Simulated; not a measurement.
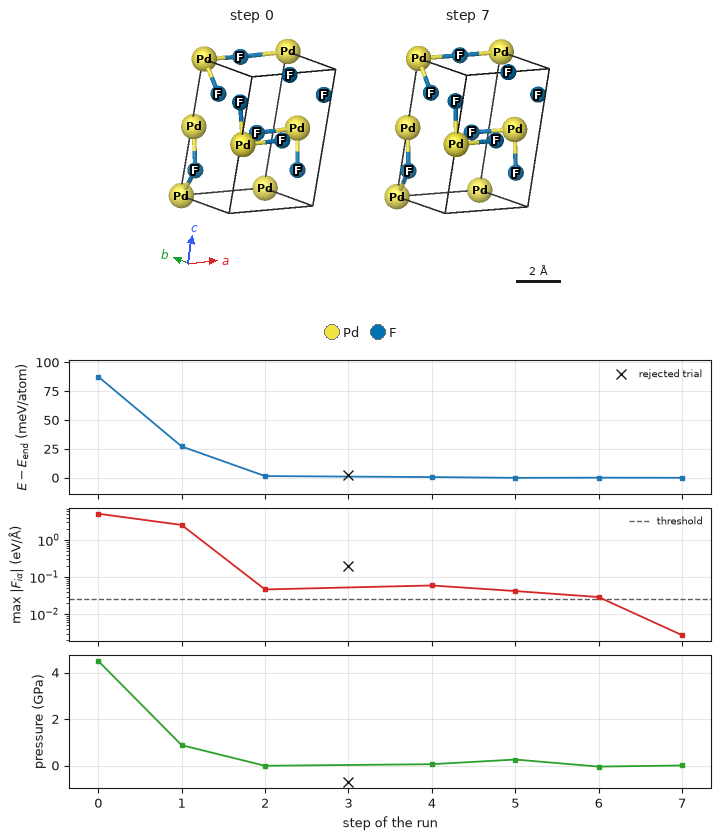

First and last geometry of a relaxation of solid Pd₃F₇ (a generated structure, set up in P1) (coarse preliminary run), with the history of the run. Style: ball-and-stick. Shown: the cell of the calculation, slightly off an axis.

The calculation used DFT PBE, scalar-relativistic, plane waves, PAW.

The input:
```yaml
crystal:
  lattice:
    - [0.0725398372, -0.058503321, 4.0921107106]
    - [-5.80731589, -0.0885487687, -0.1044549579]
    - [2.8005626654, -6.6667523595, 0.1503094662]
  atoms:
    - { symbol: Pd, position: [0.0094311309, 0.9873316482, 0.9998644496] }
    - { symbol: Pd, position: [0.03173917, 1.0065876104, 0.5017849907] }
    - { symbol: Pd, position: [-0.0178113111, 0.5164023581, 0.5023118634] }
    - { symbol: F, position: [0.4492577222, 0.9952276716, 0.9902275546] }
    - { symbol: F, position: [0.0339481915, 0.8400980829, 0.2032919001] }
    - { symbol: F, position: [-0.0059628421, 0.1362482188, 0.7950103568] }
    - { symbol: F, position: [0.0364387643, 0.6460805849, 0.7886783362] }
    - { symbol: F, position: [-0.0383294439, 0.3475448483, 0.2186932107] }
    - { symbol: F, position: [0.5116790942, 1.024407777, 0.5028039705] }
    - { symbol: F, position: [0.4896095238, 0.5000711998, 0.4973333672] }
basis:
  ecutwfc: 420
kpoints:
  mp_grid: { grid: [6, 4, 4] }
hamiltonian:
  xc: pbe
scf:
  occupations: { method: gaussian, width: 0.2 }
  lower_state_search: "off"
output:
  forces: true
  stress: true
  eigenvalues: true
relax:
  adjacent_minimum: "off"
  f_tol: 0.025
  max_steps: 60
  cell: { stress_tol: 0.25 }
```

Run as
```bash
dft run input.yaml --threads 1 --pin off --max-ram 2560MiB --backend cpu --events-out ev --progress --plain --runs-dir out
```

Question: What do the curves and the structures tell?

Answer: The run was cut off at its time limit before the program reported convergence, but its last step already meets the force threshold: the largest component is 0.0027 eV/Å against 0.025 eV/Å. The pressure is within 0.01 GPa of its target. The atom that moves furthest relative to the cell is F4 (0.22 Å roughly along [3 0 1]). Largest moves by element: F 0.22 Å, Pd 0.15 Å. The drawn cell changes as follows: a 4.093 → 4.053 Å (−1.0 %), b 5.809 → 5.847 Å (+0.7 %), c 7.233 → 7.349 Å (+1.6 %), α 111.9° → 112.9°, β 87.7° → 89.2°, γ 92.0° → 91.1°; the volume changes by +0.7 %. Some distances before and after: Pd1–F4 2.299 → 2.027 Å, Pd1–F4 (another image) 1.798 → 2.027 Å, Pd2–F9 2.134 → 2.037 Å, Pd1–F8 2.110 → 2.022 Å. Among the angles between lasting bonds that change: F7–Pd3–F10 99.2° → 90.2°, F7–Pd3–F10 82.6° → 90.4°, F7–Pd3–F8 171.8° → 179.5°. The space group stays P1 (No. 1). Over 6 accepted moves (7 points after the start) the energy falls by 87.7 meV per atom. The largest force component goes from 5.2 to 0.0027 eV/Å. The pressure goes from 4.50 to 0.00 GPa. The line search rejected the trial step at point 3 of the run, counted from 0. The run took 9.7 min on 1 thread of Arm Neoverse V1, with other jobs on the host, peak memory 0.66 GiB.

```json
{"step": "0", "E − E(0), meV/atom": "0.00", "largest force component, eV/Å": "5.1523", "pressure, GPa": "4.50", "volume, Å³/atom": "15.936", "note": ""}
{"step": "1", "E − E(0), meV/atom": "-60.55", "largest force component, eV/Å": "2.5637", "pressure, GPa": "0.88", "volume, Å³/atom": "16.241", "note": ""}
{"step": "2", "E − E(0), meV/atom": "-86.24", "largest force component, eV/Å": "0.0465", "pressure, GPa": "-0.01", "volume, Å³/atom": "16.080", "note": ""}
{"step": "3", "E − E(0), meV/atom": "-84.94", "largest force component, eV/Å": "0.2034", "pressure, GPa": "-0.73", "volume, Å³/atom": "16.098", "note": "rejected"}
{"step": "4", "E − E(0), meV/atom": "-87.13", "largest force component, eV/Å": "0.0596", "pressure, GPa": "0.06", "volume, Å³/atom": "16.025", "note": ""}
{"step": "5", "E − E(0), meV/atom": "-87.78", "largest force component, eV/Å": "0.0421", "pressure, GPa": "0.26", "volume, Å³/atom": "15.988", "note": ""}
{"step": "6", "E − E(0), meV/atom": "-87.64", "largest force component, eV/Å": "0.0290", "pressure, GPa": "-0.05", "volume, Å³/atom": "16.052", "note": ""}
{"step": "7", "E − E(0), meV/atom": "-87.73", "largest force component, eV/Å": "0.0027", "pressure, GPa": "0.00", "volume, Å³/atom": "16.043", "note": ""}
```
